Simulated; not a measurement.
# Simulated STM of Cr2N(OH)2 MXene, 2 layers, AB

Wanted: filled- and empty-state images of Cr2N(OH)2 MXene, 2 layers, AB.

Main program and level: unnamed code; plane-wave DFT, LDA, built-in PAW, in the first sound run; inputs show where later runs differ.

In doubt: warnings of the run leave room for a lower electronic state, so energies may not be the lowest and differences between runs may mislead.

### 1. Set-up

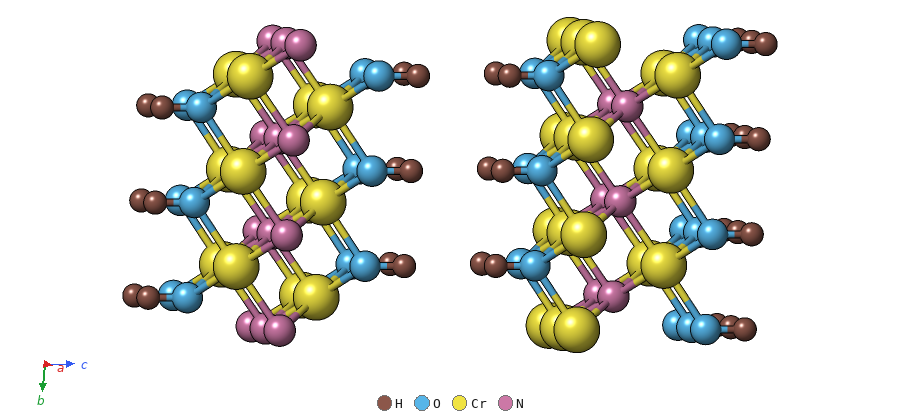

The cell as given, from the side, with the c axis across the page (hydrogen brown, oxygen blue, chromium yellow, nitrogen pink). 2×3×1 cells are drawn. Some periodic images of atoms are drawn too.

The cell holds 14 atoms: 4 H, 4 O, 4 Cr and 2 N. Cell: a = 2.764 Å, b = 2.764 Å, c = 60.587 Å, α = 90.0°, β = 90.0°, γ = 120.0°. Vacuum lies along c.

### 2. Relaxation

The starting cell is a guess, so the in-plane lattice and the atoms are relaxed first, with the slab cut off from its images along the normal.

The input, input.yaml:

```yaml
crystal:
  lattice:
    - [2.764476, 0.0, 0.0]
    - [-1.382238, 2.3941064442, 0.0]
    - [0.0, 0.0, 60.586921161]
  atoms:
    - { symbol: H, position: [0.3333333333, 0.6666666667, 0.377969363] }
    - { symbol: O, position: [0.3333333333, 0.6666666667, 0.3941444712] }
    - { symbol: Cr, position: [0.6666666667, 0.3333333333, 0.4114904873], spin: 2.0 }
    - { symbol: "N", position: [0.0, 0.0, 0.4294941844] }
    - { symbol: Cr, position: [0.3333333333, 0.6666666667, 0.4474978816], spin: 2.0 }
    - { symbol: O, position: [0.6666666667, 0.3333333333, 0.4648438977] }
    - { symbol: H, position: [0.6666666667, 0.3333333333, 0.4810190058] }
    - { symbol: H, position: [0.6666666667, 0.3333333333, 0.5189809942] }
    - { symbol: O, position: [0.6666666667, 0.3333333333, 0.5351561023] }
    - { symbol: Cr, position: [0.0, 0.0, 0.5525021184], spin: -2.0 }
    - { symbol: "N", position: [0.3333333333, 0.6666666667, 0.5705058156] }
    - { symbol: Cr, position: [0.6666666667, 0.3333333333, 0.5885095127], spin: -2.0 }
    - { symbol: O, position: [0.0, 0.0, 0.6058555288] }
    - { symbol: H, position: [0.0, 0.0, 0.622030637] }
  periodic: [true, true, false]
magnetization:
  spin_polarized: true
kpoints:
  mp_grid: { grid: [11, 11, 1] }
hamiltonian:
  xc: lda
scf:
  occupations: { method: fermi_dirac, width: 0.05 }
  convergence: { dr2_threshold: 1.0e-09 }
relax:
  f_tol: 0.015
  max_steps: 90
  cell: {}
output:
  write_potential: true
  write_density: true
  volumetric_format: npy
```

Started as:

```bash
$ dft run input.yaml --threads 4 --pin off --max-ram 6144MiB --backend cpu --events-out ev --progress --plain --runs-dir out
```

Numbers of over 12 decimals in the logs are rounded to 6 here.

What it wrote:

```text
Warning: relax.cell: scf.convergence.dr2_threshold = 1e-9 eV is looser than the 2.278677503e-10 eV advised for a relaxation that steers and ends on the stress (1e-10 eV for each atom of the cell: 14, times the square of relax.cell.stress_2d_tol = 0.05 N/m over 24.8 Å (the atoms' height at the walk's start and 5 Å past either face), 2.017e-2 GPa, over a crystal's default 0.05). What an SCF threshold leaves in a stress goes as its square root, and in the free energy as the threshold itself, and one threshold admits the most on a small cell: [figures from the program's tests cut] Set scf.convergence.dr2_threshold to 2.278677503e-10 eV or tighter. [rest of the remark cut]
Engine: dft, aarch64-unknown-linux-gnu
Pseudopotentials: kind: paw
Pseudopotential: H, paw, valence charge 1, recommended cutoff 420 eV (normal), H.paw
Pseudopotential: O, paw, valence charge 6, recommended cutoff 420 eV (normal), O.paw
Pseudopotential: Cr, paw, valence charge 14, recommended cutoff 420 eV (normal), Cr.paw
Pseudopotential: N, paw, valence charge 5, recommended cutoff 420 eV (normal), N.paw
Functional definition: SPW92
  exchange = slater_x
  correlation = pw_c
Crystal: 14 atoms, lattice volume = 400.991 Å³
Basis set: ecut = 420 eV, 7811 PW (Γ)
Bands: 65, of which v1, the nominal top of the filled ones, is band 47 counted from 1 (46 counted from 0)
Symmetry: 6 space group operations
Space group: P3m1 (ITA 156), of the structure as read, at distance tolerance 7.4e-5 Å
Magnetic group: BNS 164.87 (UNI 1317), of the structure as read, at distance tolerance 7.4e-5 Å
k-points: 16 of 121 (time reversal used)
Non-local potential: H, projectors of the file, l = 0: 2, l = 1: 1
Non-local potential: O, projectors of the file, l = 0: 2, l = 1: 2, l = 2: 1
Non-local potential: Cr, projectors of the file, l = 0: 3, l = 1: 2, l = 2: 3, l = 3: 1
Non-local potential: N, projectors of the file, l = 0: 2, l = 1: 2, l = 2: 1
PAW form: soft (Blöchl's): semilocal exchange-correlation on the pseudo side does not see the compensation charge
PAW frozen core: O, regenerated for the run's functional, and the local potential with it (the file was generated under x = pbe(κ = 0.804, μ = 0.219515), c = pbe(β = 0.066725))
PAW frozen core: Cr, regenerated for the run's functional, and the local potential with it (the file was generated under x = pbe(κ = 0.804, μ = 0.219515), c = pbe(β = 0.066725))
PAW frozen core: N, regenerated for the run's functional, and the local potential with it (the file was generated under x = pbe(κ = 0.804, μ = 0.219515), c = pbe(β = 0.066725))
PAW one-centre angular grid: H, 110 points (default); XC on 64 Gauss nodes
PAW one-centre angular grid: O, 110 points (default); XC on 64 Gauss nodes
PAW one-centre angular grid: Cr, 590 points (default); XC on 64 Gauss nodes
PAW one-centre angular grid: N, 110 points (default); XC on 64 Gauss nodes
Initial density: superposition of atomic densities (neutral atoms: chi_scale 0, normalization atom)
Starting moments: Σ|m| = 8 μB on 4 of 14 sites
Starting magnetic order: antiferromagnet; an inversion exchanges its spin sublattices: spin-degenerate at every k-point
Initial wavefunctions: pseudopotential atomic-orbital guess
Functional: x = slater, c = lda
SCF iter   1: F=—  HF=-16347.853312 eV  |F-HF|=—  |Δ(HF+E_count)|=         —  Δρ=6.41e-2 (↑6.41e-2 ↓6.41e-2)  dr2=7.32e1  dr2_m=2.91e-1  M=-0.000 μB ∫|m|=6.801 μB  β_m=0.30  ethr=3.10e-3  ⟨swp⟩=11.3  Hψ=14124  notcnv=0  defer=67
Mixer restart at iter 1: flushing history
preconditioner: auto → LDOS  [metal: Δε(μ)=0.038 eV  Ē_g=14.089 eV  σ=0.050 eV  W_gap=0.19  n_scr=40 (ndim 8)  ℏωp=14.6 eV  f_vac=0.717  D(μ)=7.38/eV (n_scr^D=34)]
spin=Collinear: LDOS preconditioning applied to the charge; magnetization (m = ρ↑ − ρ↓) channel mixes plain (no charge-response kernel on spin).
SCF iter   2: F=—  HF=-16332.586442 eV  |F-HF|=—  |Δ(HF+E_count)|=    1.53e1  Δρ=3.97e-2 (↑3.97e-2 ↓3.97e-2)  dr2=2.75e1  dr2_m=1.38e-1  M=0.001 μB ∫|m|=6.976 μB  β_m=0.52  ethr=3.10e-3  ⟨swp⟩=4.9  Hψ=6250  notcnv=0  defer=177
SCF iter   3: F=—  HF=-16324.921415 eV  |F-HF|=—  |Δ(HF+E_count)|=    7.67e0  Δρ=9.05e-3 (↑9.02e-3 ↓9.05e-3)  dr2=2.08e1  dr2_m=2.24e-2  M=0.003 μB ∫|m|=6.602 μB  β_m=0.62  ethr=3.10e-3  ⟨swp⟩=7.0  Hψ=6373  notcnv=0  defer=182
SCF iter   4: F=—  HF=-16324.438655 eV  |F-HF|=—  |Δ(HF+E_count)|=   4.83e-1  Δρ=6.60e-3 (↑6.55e-3 ↓6.60e-3)  dr2=8.57e0  dr2_m=1.10e-2  M=0.004 μB ∫|m|=6.721 μB  β_m=0.76  ethr=3.10e-3  ⟨swp⟩=3.5  Hψ=3159  notcnv=0  defer=192
SCF iter   5: F=—  HF=-16324.168615 eV  |F-HF|=—  |Δ(HF+E_count)|=   2.70e-1  Δρ=2.74e-3 (↑2.74e-3 ↓2.73e-3)  dr2=2.02e0  dr2_m=2.30e-3  M=0.002 μB ∫|m|=6.914 μB  β_m=0.88  ethr=3.10e-3  ⟨swp⟩=3.0  Hψ=2893  notcnv=0  defer=195
SCF iter   6: F=—  HF=-16324.089728 eV  |F-HF|=—  |Δ(HF+E_count)|=   7.89e-2  Δρ=9.97e-4 (↑9.97e-4 ↓9.64e-4)  dr2=1.95e-1  dr2_m=3.82e-4  M=0.003 μB ∫|m|=7.051 μB  β_m=0.94  ethr=2.15e-3  ⟨swp⟩=3.1  Hψ=2733  notcnv=0  defer=184
SCF iter   7: F=—  HF=-16324.084452 eV  |F-HF|=—  |Δ(HF+E_count)|=         —  Δρ=8.87e-4 (↑7.73e-4 ↓8.87e-4)  dr2=5.74e-3  dr2_m=2.21e-3  M=-0.008 μB ∫|m|=7.174 μB  β_m=0.94  ethr=2.08e-4  ⟨swp⟩=3.6  Hψ=3312  notcnv=0  defer=198
SCF iter   8: F=—  HF=-16324.086511 eV  |F-HF|=—  |Δ(HF+E_count)|=   2.06e-3  Δρ=2.58e-4 (↑2.45e-4 ↓2.58e-4)  dr2=1.58e-3  dr2_m=5.56e-5  M=-0.002 μB ∫|m|=7.173 μB  β_m=0.97  ethr=6.11e-6  ⟨swp⟩=3.6  Hψ=4456  notcnv=0  defer=198
SCF iter   9: F=—  HF=-16324.086671 eV  |F-HF|=—  |Δ(HF+E_count)|=   1.61e-4  Δρ=2.95e-4 (↑2.77e-4 ↓2.95e-4)  dr2=1.19e-3  dr2_m=2.27e-4  M=-0.002 μB ∫|m|=7.175 μB  β_m=0.88  ethr=1.68e-6  ⟨swp⟩=3.0  Hψ=3693  notcnv=0  defer=198
SCF iter  10: F=—  HF=-16324.086568 eV  |F-HF|=—  |Δ(HF+E_count)|=   1.03e-4  Δρ=1.13e-4 (↑1.02e-4 ↓1.13e-4)  dr2=4.89e-4  dr2_m=2.25e-5  M=0.001 μB ∫|m|=7.168 μB  β_m=0.93  ethr=1.27e-6  ⟨swp⟩=2.6  Hψ=2740  notcnv=0  defer=198
SCF iter  11: F=—  HF=-16324.086551 eV  |F-HF|=—  |Δ(HF+E_count)|=   1.73e-5  Δρ=4.64e-5 (↑4.64e-5 ↓4.57e-5)  dr2=5.76e-5  dr2_m=1.57e-7  M=0.000 μB ∫|m|=7.170 μB  β_m=0.89  ethr=5.20e-7  ⟨swp⟩=2.3  Hψ=3008  notcnv=0  defer=198
SCF iter  12: F=—  HF=-16324.086548 eV  |F-HF|=—  |Δ(HF+E_count)|=   3.10e-6  Δρ=3.15e-5 (↑2.57e-5 ↓3.15e-5)  dr2=4.30e-6  dr2_m=2.58e-6  M=-0.000 μB ∫|m|=7.173 μB  β_m=0.89  ethr=6.13e-8  ⟨swp⟩=2.9  Hψ=3600  notcnv=0  defer=198
[...]
SCF iter   9: F=-16325.524722 eV  HF=-16325.524722 eV  |F-HF|=2.26e-10  |Δ(HF+E_count)|=  4.15e-10  Δρ=7.00e-8 (↑7.00e-8 ↓6.18e-8)  dr2=8.78e-10  dr2_m=5.42e-12  M=-0.000 μB ∫|m|=7.684 μB  β_m=1.00  ethr=1.00e-12  ⟨swp⟩=1.2  Hψ=2098  notcnv=0  κ⁻¹=2.2e-3(r=2)
SCF iter  10: F=-16325.524722 eV  HF=-16325.524722 eV  |F-HF|=3.60e-9  |Δ(HF+E_count)|=  4.75e-10  Δρ=1.55e-7 (↑1.47e-7 ↓1.55e-7)  dr2=3.30e-9  dr2_m=9.48e-12  M=-0.000 μB ∫|m|=7.684 μB  β_m=1.00  ethr=1.00e-12  ⟨swp⟩=1.1  Hψ=2082  notcnv=0  κ⁻¹=7.2e-4(r=3)
SCF iter  11: F=-16325.524722 eV  HF=-16325.524722 eV  |F-HF|=9.26e-10  |Δ(HF+E_count)|=  6.17e-10  Δρ=1.01e-7 (↑7.68e-8 ↓1.01e-7)  dr2=1.67e-9  dr2_m=7.50e-12  M=-0.000 μB ∫|m|=7.684 μB  β_m=1.00  ethr=1.00e-12  ⟨swp⟩=1.0  Hψ=2081  notcnv=0  κ⁻¹=2.6e-4(r=4)
SCF iter  12: F=-16325.524722 eV  HF=-16325.524722 eV  |F-HF|=1.28e-9  |Δ(HF+E_count)|=  8.51e-10  Δρ=3.57e-8 (↑2.78e-8 ↓3.57e-8)  dr2=1.86e-10  dr2_m=8.56e-13  M=-0.000 μB ∫|m|=7.684 μB  ethr=1.00e-12  ⟨swp⟩=7.3  Hψ=10542  notcnv=0
SCF 14 converged in 12 iterations: F = -16325.524722 eV  dr2 = 1.86e-10
relax step  14: F+E_penalty+E_count = -16325.52472156 eV  Δ(F+E_penalty+E_count) = -3.077e-4 eV  max|allowed force component| = 3.386e-3 eV/Å  Δτ_max = 0.0000 Å  P = +0.011 N/m  Ω = 456.150 Å³  fix = [c, alpha, beta]  reactions: c +0.000 N/m  stress off target by 1.09e-2 N/m on what of the cell is left free  SCF on the basis re-selected at this cell (its energy is not comparable with the rows above)  (12 SCF iters)
basis re-selected at this cell: Δ(F+E_penalty+E_count) = -3.077e-4 eV, ΔP = +0.002 N/m vs the last step (what re-selecting the basis moved, of the pressure what is left beyond the Pulay correction that the steps carried, after the strain that the cell walked since its last selection, with what the two solves' SCF thresholds leave and, on support functions, any second-order correction that the steps lacked; it is no m [...]
WARN: The output density's exchange-correlation potential varies sharply where the density is thin. Do not read a vacuum level from v_tot or v_xc, or from such a field of the output density. On a cell that repeats whose density bears no net charge and no dipole along the vacuum's axis use v_es (v_loc + v_h of the components); under efield.dipole_correction with no amplitude use v_es + v_field, which holds any externa [...]
WARN: an SCF from antiferromagnetic starting moments (0.00, 0.00, -2.00, 0.00, 2.00, 0.00, 0.00, 0.00, 0.00, 2.00, 0.00, -2.00, 0.00, 0.00 Bohr magnetons, atom by atom) was not made, by what the run has read of turns of its moments that order reads lower: the deck asks for what bars it, or types moments that do (magnetization.spin_polarized, in the input reference, names some of the keys), or the run goes by scf.lower_state_search: light, the default, which as a rule tries one only behind a close that has lost an order of both signs, or on which an open d or half-filled 4f shell of a PAW file has lost a moment that was set nearer to Hund's than to what is left; [rest of the remark cut]
SCF converged after 12 iterations
an eigenvalue changed by more than its tolerance at an iteration that met the thresholds in force, so the SCF went on 2 times, its first undamped step at iteration 7: the last check found none over its tolerance
Magnetization: -0.0000 μB (47.0000 up, 47.0000 down)
Absolute magnetization: 7.6840 μB (∫|ρ↑−ρ↓|, with the PAW one-centre terms)
Spin contamination: 3.5710 ħ² per cell (⟨S²⟩ above its minimum at these occupations)
Per-site moments (μB) at R_I (Å): [(0.00330575, 0.403511), (0.011233, 0.403511), (1.522058, 0.806216), (-0.063369, 0.806216), (1.519024, 0.811325), (0.00603732, 0.407876), (0.00306286, 0.407876), (-0.00306287, 0.407876), (-0.0060372, 0.407876), (-1.519027, 0.811325), (0.063369, 0.806216), (-1.522057, 0.806216), (-0.011233, 0.403511), (-0.00330575, 0.403511)]
Free energy (F): -16325.524722 eV
Harris-Foulkes:  -16325.524722 eV  (|F-HF|=1.28e-9)
Internal energy: -16325.458849 eV  (E = F + TS)
E sigma→0 (E₀):  -16325.491785 eV
Entropy (-TS):   -0.065872 eV (-4.705 meV/atom)
Fermi energy:    -2.417639 eV
--- Per-component energies (eV) ---
  E_band       = -2341.669921
  E_kinetic    = 2396.954348
  E_local      = -1067208.053195  (includes V_loc(G=0)·N_el)
  E_nonlocal   = 644.994006
  E_hartree    = 532131.206148
  E_xc         = -996.538415
  E_vxc        = -1279.565917  (∫ρ·V_xc dr)
  E_paw        = -5397.989611  (= ΣΔE_a)
  E_vpaw       = -1158.420104  (= ΣTr[D̂ρ^β])
  E_aug_tail   = 0.006664  (compensation charges beyond the density's cutoff)
  E_ewald      = 522101.952933
  E_core_change = 2.008273  (= ΣΔE_core)
  E_smearing   = -0.065872  (= −TS)
  E_closure    = -0.000000  (closes the sum)
  Σ components = -16325.524722   (vs F -16325.524722, Δ=0.00e0)
--- Forces (eV/Å), atoms counted from 1 ---
  atom   1  H      0.00000000     0.00000000    -0.00338366
  atom   2  O      0.00000000     0.00000000     0.00259665
  atom   3  Cr     0.00000000    -0.00000000    -0.00054957
  atom   4  N      0.00000000     0.00000000    -0.00065660
  atom   5  Cr    -0.00000000     0.00000000    -0.00027208
  atom   6  O     -0.00000000    -0.00000000    -0.00047368
  atom   7  H      0.00000000    -0.00000000     0.00264519
  atom   8  H      0.00000000     0.00000000    -0.00265235
  atom   9  O      0.00000000     0.00000000     0.00048210
  atom  10  Cr     0.00000000    -0.00000000     0.00027833
  atom  11  N      0.00000000    -0.00000000     0.00067441
  atom  12  Cr     0.00000000     0.00000000     0.00055863
  atom  13  O      0.00000000    -0.00000000    -0.00258259
  atom  14  H      0.00000000    -0.00000000     0.00337348
  max |Σ_I F_I| component: 3.83e-5 eV/Å
--- 2D stress c σ (N/m, compression-positive) ---
        0.010904      -0.000000      -0.000000
       -0.000000       0.010904       0.000000
       -0.000000       0.000000       0.000000
  P = ½ c Tr σ = 0.0109 N/m
--- Band table (eV; the first three rows and the last of 32) ---
  k-point 0 ↑: bands = [... 43 lower, -3.4684, -3.4684, -2.8812, -2.8214, -2.8214, -2.6332, -2.3805, -2.3300, ... 14 higher]
  k-point 1 ↑: bands = [... 43 lower, -3.5093, -3.2693, -2.8808, -2.8137, -2.7491, -2.5596, -2.3759, -2.3385, ... 14 higher]
  k-point 2 ↑: bands = [... 43 lower, -3.7466, -2.9345, -2.8336, -2.7583, -2.5374, -2.3423, -2.2492, -2.1935, ... 14 higher]
  k-point 15 ↓: bands = [... 43 lower, -3.0766, -2.7174, -2.6612, -2.3133, -2.2649, -1.8466, -1.0447, -1.0161, ... 14 higher]
  the weakly bound empty levels are not read free of the cell's end (no_gap_told)
--- Relaxed structure (11 steps of the walk, 11 accepted, 3 SCFs on fresh bases) ---
  F+E_penalty+E_count = -16325.52472156 eV   max|allowed force component| = 3.386e-3 eV/Å   (the final SCF, on the basis selected at the relaxed cell)
  cell:  # Å, volume = 456.1502 Å³
    - [2.948487, 0, 0]
    - [-1.474243, 2.553464, 0]
    - [0, 0, 60.586921161]
  atoms:
    - { symbol: H, position: [0.333333, 0.666667, 0.377717] }
    - { symbol: O, position: [0.333333, 0.666667, 0.393863] }
    - { symbol: Cr, position: [0.666667, 0.333333, 0.413085] }
    - { symbol: N, position: [1.4273181658757833e-17, 7.401486830888942e-17, 0.428934] }
    - { symbol: Cr, position: [0.333333, 0.666667, 0.445195] }
    - { symbol: O, position: [0.666667, 0.333333, 0.463967] }
    - { symbol: H, position: [0.666667, 0.333333, 0.480287] }
    - { symbol: H, position: [0.666667, 0.333333, 0.519713] }
    - { symbol: O, position: [0.666667, 0.333333, 0.536033] }
    - { symbol: Cr, position: [1.659509840797008e-17, 7.401486830888324e-17, 0.554805] }
    - { symbol: N, position: [0.333333, 0.666667, 0.571066] }
    - { symbol: Cr, position: [0.666667, 0.333333, 0.586915] }
    - { symbol: O, position: [1.4956034598126604e-17, 7.401486830888412e-17, 0.606137] }
    - { symbol: H, position: [1.4932060510551612e-17, 7.401486830888412e-17, 0.622283] }
```

Wall time 9.6 min (4 threads of Arm Neoverse V2, shared host); peak memory 1.4 GiB.

The steps of the relaxation:

```
step  energy less that of the first step (eV)  largest force component (eV/Å)  volume (Å³)
   1                                   0.0000                          2.0975       400.99
   2                                  -0.8668                          1.3575       417.30
   3                                  -1.2070                          0.6354       436.71
   4                                  -1.2467                          0.4063       443.57
   5                                  -1.2619                          0.0805       447.92
   6                                  -1.2651                          0.0163       447.08
   7                                  -1.2658                          0.0085       446.75
  8*                                  -1.4200                          0.0074       446.75
   9                                  -1.4236                          0.0266       454.27
  10                                  -1.4215                          0.0162       455.83
  11                                  -1.4214                          0.0090       455.96
 12*                                  -1.4381                          0.0090       455.96
  13                                  -1.4379                          0.0034       456.15
 14*                                  -1.4382                          0.0034       456.15
```

Relaxation steps marked * repeat the geometry before them on a plane-wave basis chosen anew for their cell, so energy and pressure can jump there.

The run keeps the 6 symmetry operations that it works with, so distortions that break them were not tested.

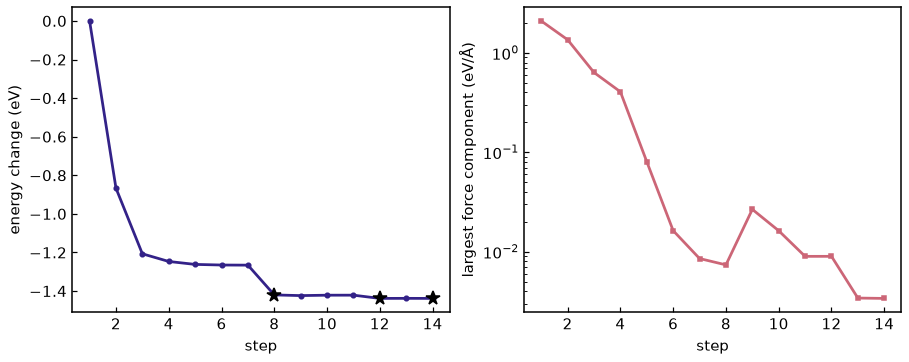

Energy and largest force along the relaxation. Stars mark steps on a basis chosen anew.

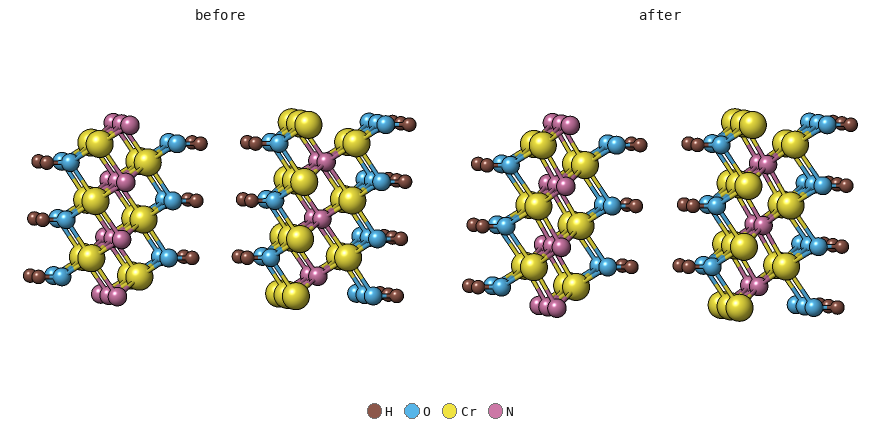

Before and after, at one scale.

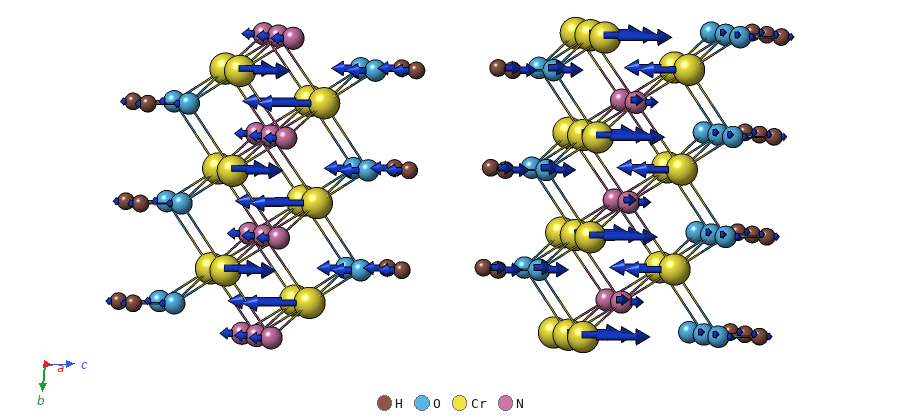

Displacements in the relaxation, exaggerated, measured against the changing cell; the longest in the cell stands for 0.14 Å. 2×3×1 cells are drawn. Some periodic images of atoms are drawn too.

```
cell as run  before  after  change
      a (Å)   2.764  2.948  +6.7 %
      b (Å)   2.764  2.948  +6.7 %
```

The atoms that moved most (Å, along periodic axes as changes of fractional coordinates times the final cell, across vacuum about the mean position):

```
atom     dx     dy      dz  length
 Cr5  0.000  0.000  -0.140   0.140
Cr10  0.000  0.000   0.140   0.140
Cr12  0.000  0.000  -0.097   0.097
 Cr3  0.000  0.000   0.097   0.097
  O6  0.000  0.000  -0.053   0.053
  O9  0.000  0.000   0.053   0.053
  H7  0.000  0.000  -0.044   0.044
  H8  0.000  0.000   0.044   0.044
```

This step gave:

```yaml
energy_at_zero_smearing: -16325.4918 eV
```

Site moment by atom:

```
atom  site moment (μB)
  H1              0.00
  O2              0.01
 Cr3              1.52
  N4             -0.06
 Cr5              1.52
  O6              0.01
  H7              0.00
  H8              0.00
  O9             -0.01
Cr10             -1.52
 N11              0.06
Cr12             -1.52
 O13             -0.01
 H14              0.00
```

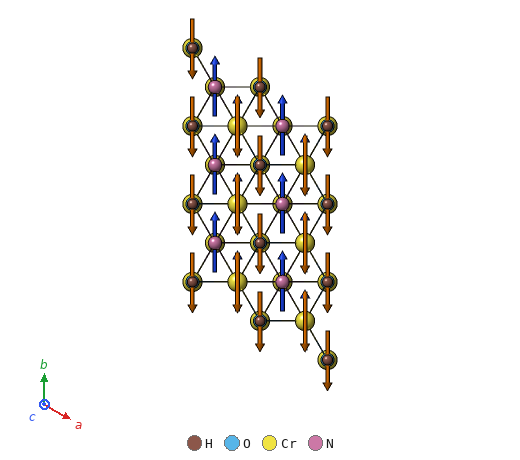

Site moment as arrows, the longest 1.52 μB. Up and down stand for the sign. Arrows give size and sign along the axis of quantisation, drawn up and down the page. The two directions have two colours. 2×3×1 cells are drawn. Some periodic images of atoms are drawn too.

The lattice constant a goes from 2.764 to 2.948 Å.

(Continued in part 2 of 4.)

[Logs are printed without paths, hosts, clocks, repeated set-up lines and the standing remarks that a program may print on its own settings, such as how far it seeks lower states.]

[Hosts, paths, dates, database ids (printed as entryN), source tags and the programs' standing remarks are cut or masked in the printed files.]
